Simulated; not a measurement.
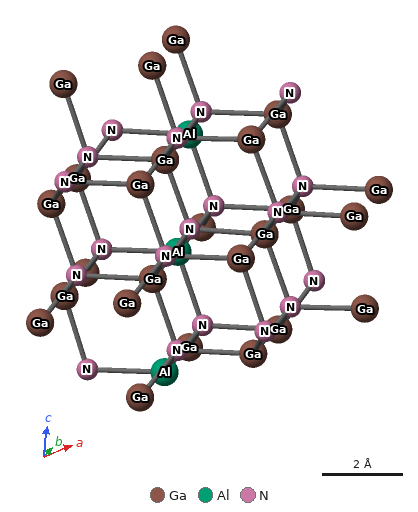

A crystal of Ga₆₀Al₄N₆₄ (a generated structure, set up in P1), before the relaxation. Style: ball-and-stick. Shown: the atoms within 5.0 Å of the atom that moves most (axes of the cell of the calculation), slightly off an axis.

The calculation used DFT, PBEsol, PAW, plane waves.

Set-up: plane-wave cutoff 420 eV; k-point mesh 1 × 1 × 1; mesh shifted by (0.5, 0.5, 0.5); no spin polarisation; cell relaxed at fixed shape; force threshold 0.03 eV/Å; at most 80 steps.

```
CELL_PARAMETERS angstrom
0.00000 8.98179 8.98179
8.98179 0.00000 8.98179
8.98179 8.98179 0.00000
ATOMIC_POSITIONS crystal
Ga 0.99449 0.99993 0.00044
Ga 0.50107 0.99994 0.99899
Ga 0.00187 0.50321 0.99805
Ga 0.00371 0.99782 0.49751
Ga 0.25102 0.25113 0.24877
Ga 0.49890 0.49980 0.00030
Ga 0.49870 0.00081 0.50186
Ga 0.75443 0.25229 0.24910
Ga 0.99998 0.49911 0.49980
Ga 0.24955 0.25087 0.75190
Ga 0.50263 0.50039 0.50106
Ga 0.75095 0.75291 0.24847
Ga 0.74973 0.24741 0.75254
Ga 0.75079 0.74801 0.75221
Ga 0.00133 0.99782 0.25439
Ga 0.24905 0.24884 0.00093
Ga 0.49921 0.00120 0.25044
Ga 0.75122 0.25069 0.99708
Ga 0.99974 0.50208 0.24821
Ga 0.99602 0.99859 0.75101
Ga 0.25075 0.24870 0.49841
Ga 0.50111 0.49965 0.25086
Ga 0.74974 0.75109 0.00074
Ga 0.75086 0.24943 0.49810
Ga 0.00005 0.49935 0.74750
Ga 0.24855 0.74878 0.50107
Ga 0.50058 0.50114 0.74904
Ga 0.75066 0.75084 0.50067
Ga 0.99911 0.25161 0.99990
Ga 0.24841 0.00112 0.25124
Ga 0.50044 0.24792 0.00209
Ga 0.75269 0.99655 0.25151
Ga 0.00300 0.74592 0.00206
Ga 0.99818 0.24756 0.50233
Ga 0.25258 0.49780 0.24778
Ga 0.50346 0.74944 0.99799
Ga 0.25066 0.99962 0.74966
Ga 0.49850 0.24891 0.50368
Ga 0.74896 0.50145 0.24781
Ga 0.74967 0.00033 0.75165
Ga 0.00089 0.75038 0.49807
Ga 0.25026 0.50084 0.75014
Ga 0.50066 0.75095 0.50012
Ga 0.74672 0.50225 0.75226
Ga 0.25234 0.99752 0.00092
Ga 0.74983 0.00061 0.99827
Ga 0.00071 0.24968 0.25044
Ga 0.25179 0.49899 0.99800
Ga 0.25156 0.00122 0.49523
Ga 0.49621 0.24919 0.25279
Ga 0.75197 0.49807 0.00025
Ga 0.75196 0.99992 0.49959
Ga 0.00305 0.74906 0.24837
Ga 0.99888 0.25202 0.74529
Ga 0.24796 0.50275 0.50036
Ga 0.50026 0.75007 0.24899
Ga 0.49837 0.24971 0.75099
Ga 0.74796 0.50072 0.50225
Ga 0.99725 0.75197 0.74937
Ga 0.50258 0.74952 0.74661
Al 0.25143 0.74882 0.24830
Al 0.25084 0.74833 0.75053
Al 0.25242 0.74838 0.00218
Al 0.49895 0.00005 0.75012
N 0.06140 0.06402 0.06508
N 0.56250 0.06415 0.06322
N 0.06305 0.56187 0.06234
N 0.05993 0.06487 0.56165
N 0.31186 0.31530 0.31036
N 0.56251 0.56464 0.06377
N 0.56074 0.06376 0.56171
N 0.81070 0.31243 0.31303
N 0.06201 0.56170 0.56366
N 0.31130 0.81075 0.31667
N 0.31499 0.30740 0.81551
N 0.56327 0.56217 0.56192
N 0.81223 0.81401 0.30994
N 0.81059 0.31038 0.81365
N 0.31487 0.81100 0.81183
N 0.81353 0.81304 0.81190
N 0.06142 0.06468 0.31431
N 0.31392 0.31221 0.06287
N 0.56066 0.05936 0.31478
N 0.81080 0.31483 0.06211
N 0.06035 0.56451 0.31094
N 0.31273 0.81170 0.06269
N 0.06164 0.06184 0.81272
N 0.31112 0.31506 0.56206
N 0.56466 0.56174 0.31215
N 0.81018 0.81586 0.06236
N 0.56048 0.06130 0.81293
N 0.81399 0.31048 0.56084
N 0.06399 0.56623 0.80720
N 0.31097 0.81460 0.56237
N 0.56281 0.56418 0.81101
N 0.80922 0.81242 0.56582
N 0.06283 0.31387 0.06399
N 0.31232 0.06248 0.31485
N 0.56184 0.31638 0.06198
N 0.80822 0.06749 0.31276
N 0.06446 0.81118 0.06348
N 0.06426 0.31425 0.56305
N 0.31156 0.56268 0.31315
N 0.56320 0.81279 0.06435
N 0.31146 0.06515 0.81016
N 0.56341 0.31451 0.56079
N 0.81298 0.56169 0.31151
N 0.81362 0.05966 0.81321
N 0.06129 0.81179 0.56345
N 0.31223 0.56480 0.81267
N 0.56219 0.81469 0.55733
N 0.81109 0.56636 0.81155
N 0.31334 0.06080 0.06457
N 0.81454 0.06164 0.06382
N 0.06468 0.31219 0.31039
N 0.31362 0.56188 0.06696
N 0.31107 0.06562 0.55957
N 0.56311 0.30830 0.31350
N 0.81372 0.56168 0.06218
N 0.81003 0.06444 0.56403
N 0.06105 0.81129 0.31437
N 0.06214 0.31223 0.81226
N 0.31296 0.56129 0.56124
N 0.56669 0.80795 0.31108
N 0.56108 0.31176 0.81381
N 0.81469 0.56323 0.56134
N 0.05984 0.81180 0.81336
N 0.56166 0.81192 0.81393
```

> Where does the relaxation end?

After 3 geometry steps the energy has fallen by 13.1 meV per atom. Largest force component: 1.6 eV/Å at the start, 0.027 eV/Å at the end. The pressure goes from 0.33 to −0.02 GPa. The largest moves, 0.080 Å, are those of N116 and N127. N116 goes along [−1 2 −2]. By element the largest moves are N 0.080 Å, Ga 0.074 Å, Al 0.043 Å. The cell stays as it was. Near-neighbour distances that change, for instance: Al62–N127 1.981 → 1.898 Å, Al61–N121 1.975 → 1.899 Å, Ga35–N116 1.876 → 1.951 Å, Al63–N79 1.974 → 1.906 Å. Bond angles that change, for instance: Al61–N86–Al63 109.0° → 112.2°, Ga6–N116–Ga35 111.3° → 108.3°, Ga31–N99–Ga50 106.6° → 109.5°. The space group (tolerance 0.01 Å) goes from P1 (No. 1) to Imm2 (No. 44). Cost: 5.6 s on 1 × NVIDIA GB200 with 8 threads of Arm Neoverse-V2, peak memory 2.2 GiB.

The end point in the same view:

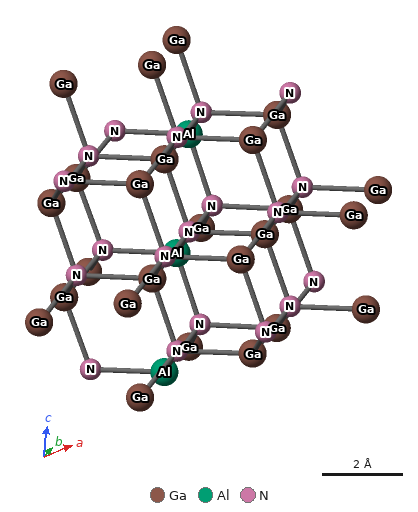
